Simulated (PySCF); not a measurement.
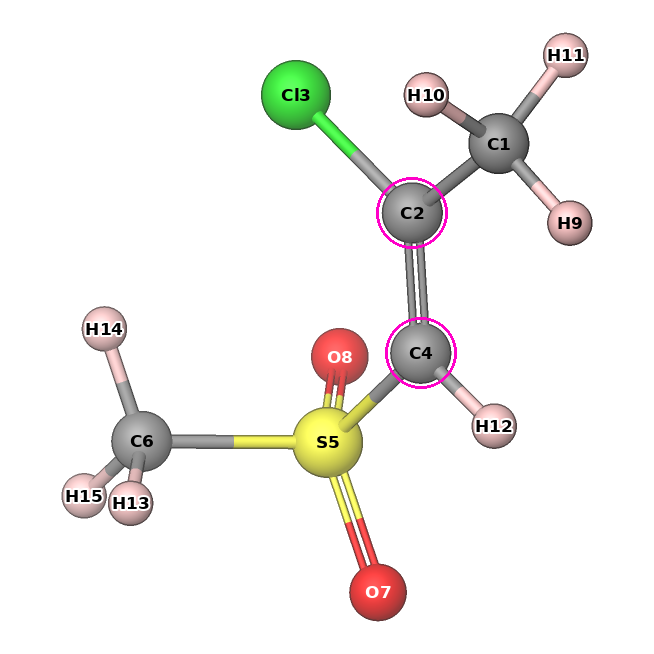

Depth is shown by fading: the farther an atom, the more it takes the colour of the background. Circles mark the stereogenic atoms. The computed structure is the end point of a PBE0-D3(BJ)/def2-SVP optimisation. No frequency run is at hand to confirm it as a minimum.

### Assign CIP descriptors.

C2=C4: Z.

### Write the isomeric SMILES.

C/C(Cl)=C/S(C)(=O)=O

The PBE0-D3(BJ)/def2-SVP geometry optimisation behind this (15 atoms in its input) took 86 s on one thread (processor not recorded).
